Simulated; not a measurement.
**Run report: MgO, single-point calculation**

- system: MgO (slab, 2 atoms in the cell)
- method: DFT, PBE, dispersion d3bj, plane waves, PAW, no spin polarisation

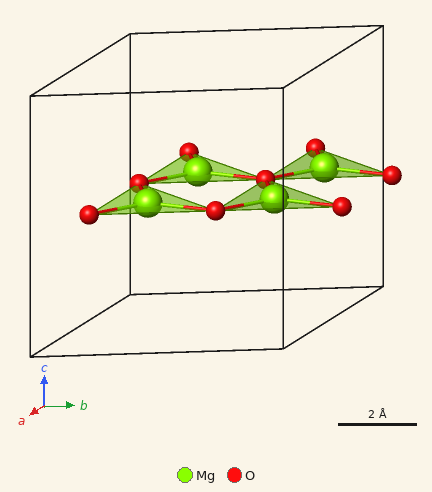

The structure as given in the input (polyhedral view of the 2 × 2 repeat of the cell, with the vacuum cut short, seen slightly off an axis; polyhedra are completed across the faces of the cell).

### Summary

```csv
quantity,value
outcome,converged
electrons treated,16
free energy,−2493.3881 eV
Fermi energy,−2.339 eV
gap on the k-point mesh,3.39 eV
largest force (length of the vector),under 0.001 eV/Å
hardware,"1 thread of Arm Neoverse V1, 24 GiB of memory available, shared host"
wall time,2.4 s
peak memory,0.33 GiB
```

### Input file
```yaml
crystal:
  lattice:
    - [3.2942177826, 0.0, 0.0]
    - [-1.6471088913, 2.8528762853, 0.0]
    - [0.0, 0.0, 17.5]
  atoms:
    - { symbol: Mg, position: [0.3333333333, 0.6666666667, 0.2571428571] }
    - { symbol: O, position: [0.6666666667, 0.3333333333, 0.2571428571] }
basis:
  ecutwfc: 420
kpoints:
  mp_grid: { grid: [9, 9, 1] }
hamiltonian:
  xc: pbe
  dispersion: d3bj
scf:
  occupations: { method: gaussian, width: 0.05 }
output:
  forces: true
  eigenvalues: true
efield:
  axis: 3
  dipole_correction: true
  ramp_width: 0.04
```

Run as:
```bash
dft run input.yaml --threads 1 --pin off --max-ram 3072MiB --backend cpu --events-out ev --progress --plain --runs-dir out
```

### What the program printed
```
Engine: dft, aarch64-unknown-linux-gnu
Pseudopotentials: kind: paw
Pseudopotential: Mg, paw, valence charge 10, recommended cutoff 420 eV (normal), Mg.paw
Pseudopotential: O, paw, valence charge 6, recommended cutoff 420 eV (normal), O.paw
Functional definition: PBE
  parameter kappa = 0.804
  parameter beta = 0.06672455060314922
  exchange = pbe_x(kappa = kappa, mu = beta*pi^2/3)
  correlation = pbe_c(beta = beta)
Crystal: 2 atoms, lattice volume = 164.465 Å³
Basis set: ecut = 420 eV, 3287 PW (Γ), exchange–correlation on 48×48×240 points (8 copies of the dense FFT grid, shifted against one another)
Bands: 12, of which v1, the nominal top of the filled ones, is band 8 counted from 1 (7 counted from 0)
Symmetry: 6 space group operations
k-points: 12 of 81 (time reversal used)
Non-local potential: Mg, projectors of the file, l = 0: 3, l = 1: 2, l = 2: 1
Non-local potential: O, projectors of the file, l = 0: 2, l = 1: 2, l = 2: 1
PAW form: soft (Blöchl's): semilocal exchange-correlation on the pseudo side does not see the compensation charge
PAW one-centre angular grid: Mg, 110 points (default); XC on 64 Gauss nodes
PAW one-centre angular grid: O, 110 points (default); XC on 64 Gauss nodes
Initial density: superposition of atomic densities (neutral atoms: chi_scale 0, normalization atom), corrected by the library's trained network
Initial wavefunctions: pseudopotential atomic-orbital guess
Functional: x = pbe(κ = 0.804, μ = 0.2195149727645171), c = pbe(β = 0.06672455060314922)
SCF iter   1: F=—  HF=-2493.386751 eV  |F-HF|=—  |Δ(HF+E_count)|=         —  Δρ=9.78e-4  dr2=2.84e-3  ethr=1.77e-3  p=-0.000 e·Å  D=-1.38e-6 V/Å  ΔV_dip=0.00 eV  dr2_dipole=4.97e-10  V_vac-E_F(+/−)=3.51/3.51 eV  ⟨swp⟩=5.9  Hψ=870  notcnv=0
efield: sawtooth ramp at fractional position 0.7371 (placed from the atoms, in the widest stretch of the axis that holds none; the zero of the levels goes with the place), width 0.0400; the density the first Hamiltonian is built on has a dipole p = -0.000 e·Å; the dipole correction subtracts the counter field D = -1.38e-6 V/Å, which shifts the + side's vacuum level by +0.00 eV against the − side's; the planar-averaged density in the ramp window peaks in size at 2.9e-6 e/Å³
preconditioner: auto → none  [insulator: Δε(μ)=3.404 eV  Ē_g=11.712 eV  σ=0.050 eV  W_gap=1.00  n_scr=10 (ndim 8)  ℏωp=8.2 eV  f_vac=0.773  D(μ)=0.00/eV (n_scr^D=0)  ε∞_Penn≈1.5]
SCF iter   2: F=—  HF=-2493.386977 eV  |F-HF|=—  |Δ(HF+E_count)|=   2.26e-4  Δρ=6.64e-4  dr2=7.46e-4  ethr=1.77e-5  p=-0.000 e·Å  D=-1.79e-5 V/Å  ΔV_dip=0.00 eV  dr2_dipole=9.12e-10  V_vac-E_F(+/−)=3.69/3.69 eV  ⟨swp⟩=2.3  Hψ=347  notcnv=0
SCF iter   3: F=—  HF=-2493.387639 eV  |F-HF|=—  |Δ(HF+E_count)|=   6.62e-4  Δρ=4.72e-4  dr2=3.77e-4  ethr=4.66e-6  p=0.000 e·Å  D=8.46e-6 V/Å  ΔV_dip=-0.00 eV  dr2_dipole=6.92e-10  V_vac-E_F(+/−)=3.76/3.76 eV  ⟨swp⟩=2.1  Hψ=237  notcnv=0
SCF iter   4: F=—  HF=-2493.388012 eV  |F-HF|=—  |Δ(HF+E_count)|=   3.73e-4  Δρ=5.05e-5  dr2=4.41e-6  ethr=2.36e-6  p=-0.000 e·Å  D=-1.29e-6 V/Å  ΔV_dip=0.00 eV  dr2_dipole=1.24e-11  V_vac-E_F(+/−)=3.83/3.83 eV  ⟨swp⟩=2.4  Hψ=234  notcnv=0
SCF iter   5: F=—  HF=-2493.388076 eV  |F-HF|=—  |Δ(HF+E_count)|=   6.36e-5  Δρ=1.32e-5  dr2=3.72e-7  ethr=2.76e-8  p=-0.000 e·Å  D=-4.72e-6 V/Å  ΔV_dip=0.00 eV  dr2_dipole=2.41e-11  V_vac-E_F(+/−)=3.84/3.84 eV  ⟨swp⟩=2.0  Hψ=272  notcnv=0
SCF iter   6: F=-2493.388078 eV  HF=-2493.388078 eV  |F-HF|=9.37e-9  |Δ(HF+E_count)|=   1.84e-6  Δρ=4.02e-6  dr2=1.43e-8  ethr=6.25e-10  p=0.000 e·Å  D=2.03e-6 V/Å  ΔV_dip=-0.00 eV  dr2_dipole=4.42e-11  V_vac-E_F(+/−)=3.85/3.85 eV  ⟨swp⟩=9.5  Hψ=831  notcnv=0
SCF 1 converged in 6 iterations: F = -2493.388078 eV  dr2 = 1.43e-8
  greatest PAW one-centre occupation: 1.000 electrons in one spin orbital (limit 2), on the Mg atom at site 0 (counted from 0), in its partial waves of l = 1
```

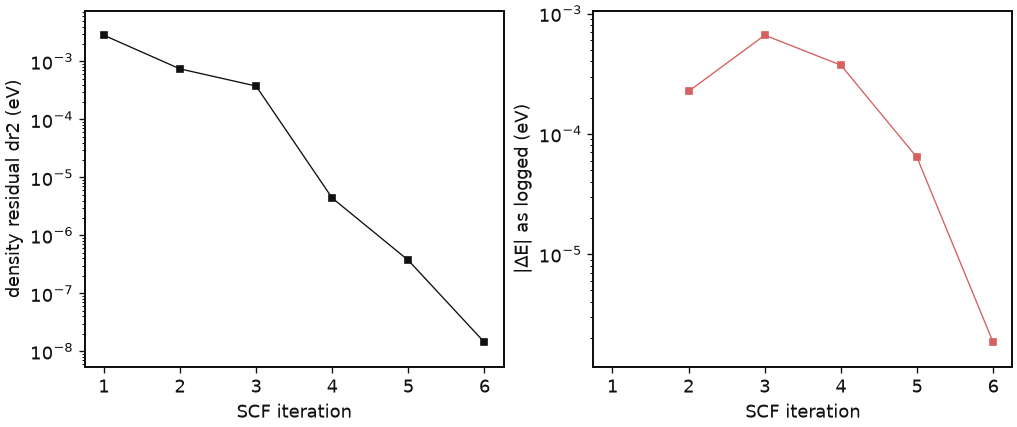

Convergence of the self-consistent field: density residual dr2 and size of the energy change against the SCF iteration. The residual falls at every step.

```
SCF converged after 6 iterations
Free energy (F): -2493.388078 eV
Harris-Foulkes:  -2493.388078 eV  (|F-HF|=9.37e-9)
Internal energy: -2493.388078 eV  (E = F + TS)
E sigma→0 (E₀):  -2493.388078 eV
Fermi energy:    -2.339386 eV
Dipole field:    D = -0.000008 V/Å  (p = -0.000007 e·Å, saw-weighted, corrected)
Work function:   Φ+ = 3.8454 eV   Φ− = 3.8453 eV
Levels:          The Fermi level and band energies are counted from a zero that moves with the ramp; work functions are not
--- Per-component energies (eV) ---
  E_band       = -476.694614
  E_kinetic    = 252.447657
  E_local      = -7867.655623  (includes V_loc(G=0)·N_el)
  E_nonlocal   = 143.183153
  E_hartree    = 3595.008377
  E_xc         = -103.661656
  E_vxc        = -132.612388  (∫ρ·V_xc dr)
  E_paw        = -449.795831  (= ΣΔE_a)
  E_vpaw       = -62.073279  (= ΣTr[D̂ρ^β])
  E_aug_tail   = 0.002465  (compensation charges beyond the density's cutoff)
  E_efield     = 0.000000  (sawtooth field / dipole correction)
  E_vefield    = 0.000000  (∫n·V_field dr)
  E_ewald      = 1937.244089
  E_disp       = -0.160709  (pairwise vdW)
  E_smearing   = -0.000000  (= −TS)
  E_closure    = 0.000000  (closes the sum)
  Σ components = -2493.388078   (vs F -2493.388078, Δ=0.00e0)
--- Forces (eV/Å), atoms counted from 1 ---
  atom   1  Mg    -0.00000000    -0.00000000    -0.00001058
  atom   2  O      0.00000000     0.00000000     0.00003449
  max |Σ_I F_I| component: 2.39e-5 eV/Å
--- Band table (eV; the first three rows and the last of 12) ---
  k-point 0: bands = ["-76.0424", "-42.9350", "-42.7267", "-42.7267", "-19.3773", "-4.9871", "-4.3559", "-4.3559", "-0.6428", "1.0010", "1.5452", "2.6715"]
  k-point 1: bands = ["-76.0422", "-42.9347", "-42.7305", "-42.7275", "-19.3275", "-4.8987", "-4.6784", "-4.3831", "-0.2779", "1.1794", "1.7861", "2.8591"]
  k-point 2: bands = ["-76.0417", "-42.9340", "-42.7401", "-42.7297", "-19.1993", "-5.3398", "-4.6637", "-4.4508", "0.6007", "1.6955", "2.4928", "3.4209"]
  k-point 11: bands = ["-76.0405", "-42.9321", "-42.7543", "-42.7436", "-18.8805", "-5.6976", "-5.6190", "-4.0365", "4.6466", "4.9960", "5.1468", "5.4326"]
```

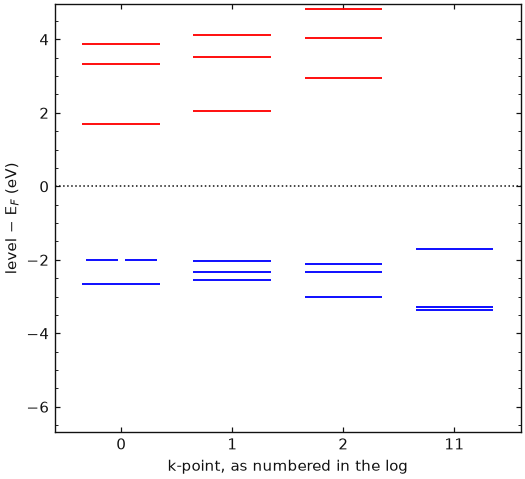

Kohn–Sham levels near the Fermi level (dotted) at the few k-points that the log prints; levels within 0.02 eV of each other stand side by side. Among these points the highest filled and lowest empty levels are 3.39 eV apart, which is the gap on the mesh.
